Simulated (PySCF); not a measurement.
**Ge: atomic calculation**

- system: Ge, configuration 1s2 2s2 2p6 3s2 3p6 3d10 4s2 4p1 5s1, multiplicity 3.
- method: unrestricted HSE06, aug-cc-pVQZ-PP with ECP10, scalar-relativistic core potential (PySCF)

Output (extracts):
```
damping factor = 0
level_shift factor = 0
DIIS = <class 'pyscf.scf.diis.CDIIS'>
diis_start_cycle = 1
diis_space = 10
diis_damp = 0
SCF conv_tol = 1e-09
SCF conv_tol_grad = None
number electrons alpha = 12  beta = 10
XC functionals = HSE06
    J. Heyd, G. E. Scuseria, and M. Ernzerhof.,  J. Chem. Phys. 118, 8207 (2003)
    J. Heyd, G. E. Scuseria, and M. Ernzerhof.,  J. Chem. Phys. 124, 219906 (2006)
    A. V. Krukau, O. A. Vydrov, A. F. Izmaylov, and G. E. Scuseria.,  J. Chem. Phys. 125, 224106 (2006)
cycle= 1 E= -294.31828254893  delta_E= -0.00631  |g|= 0.0974  |ddm|= 1.17
cycle= 2 E= -294.318320564076  delta_E= -3.8e-05  |g|= 0.0952  |ddm|= 0.594
cycle= 3 E= -294.319718544589  delta_E= -0.0014  |g|= 0.00216  |ddm|= 0.296
cycle= 4 E= -294.319723829269  delta_E= -5.28e-06  |g|= 0.00042  |ddm|= 0.0253
cycle= 5 E= -294.319724764186  delta_E= -9.35e-07  |g|= 8.79e-05  |ddm|= 0.00829
cycle= 6 E= -294.319724769371  delta_E= -5.19e-09  |g|= 8.32e-06  |ddm|= 0.00338
cycle= 7 E= -294.31972476988  delta_E= -5.09e-10  |g|= 6.12e-07  |ddm|= 0.00024
converged SCF energy = -294.31972476988  <S^2> = 2.0028086  2S+1 = 3.0018718
```

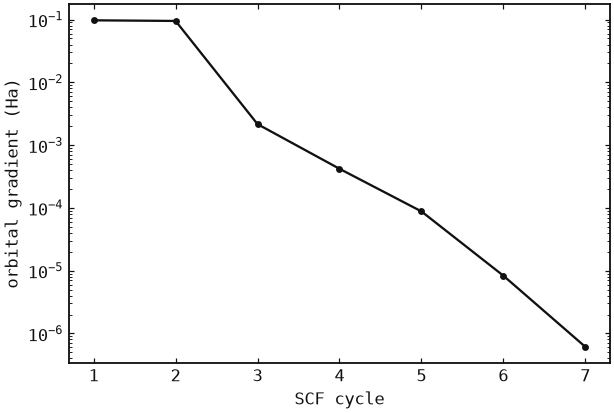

Convergence: orbital gradient against the SCF cycle. The residual falls almost steadily, with no more than small rises or pauses. It goes from 0.097 to 6.1×10⁻⁷ in 7 steps.

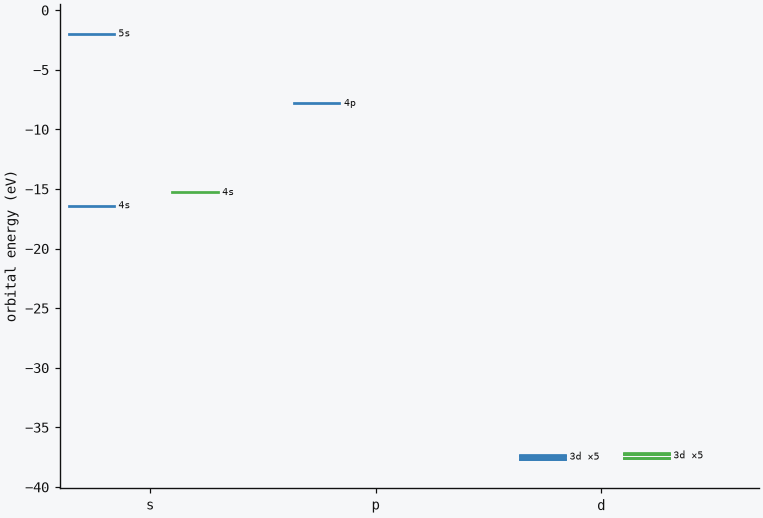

Orbital energies of the mean field, from the top down to −37.6 eV, by angular momentum, α spin at the left of each column and β at the right; ×n counts the orbitals under one label. Empty levels that the record names by l alone aren't drawn. The highest filled orbital is 5s α at −1.97 eV, the lowest empty one p α at −6.33 eV.

Input file:
```python
from pyscf import gto, scf, dft, mp, cc
mol = gto.M(atom="Ge 0 0 0", charge=0, spin=2, symmetry="D2h",
            basis="aug-cc-pVQZ-PP",
            ecp="aug-cc-pVQZ-PP")
mf = dft.UKS(mol, xc="HSE06")
mf.irrep_nelec = {'Ag': (5, 4), 'B1g': (1, 1), 'B2g': (1, 1), 'B3g': (1, 1), 'B1u': (1, 1), 'B2u': (2, 1), 'B3u': (1, 1)}
mf.kernel()
```

The script is an equivalent of what the driver set up; the driver started from orbitals of its own, so the log can be shorter than this script's would be, and it computed the properties (radii, ⟨L²⟩, response) afterwards. It held the occupations shell by shell, which the script's counts by irreducible representation don't always enforce.

Results in brief:

```tsv
quantity	value
outcome	converged
total energy (valence electrons, under a core potential)	−294.319725 hartree
⟨S²⟩	2.003
⟨L²⟩	2.04
SCF iterations	7
hardware	1 CPU thread, shared host
CPU time	4.7 s (integrals apart)
```

Notes:

The driver held the occupations shell by shell, and empty p levels lie below the filled 5s. This is not the ground configuration of the species.
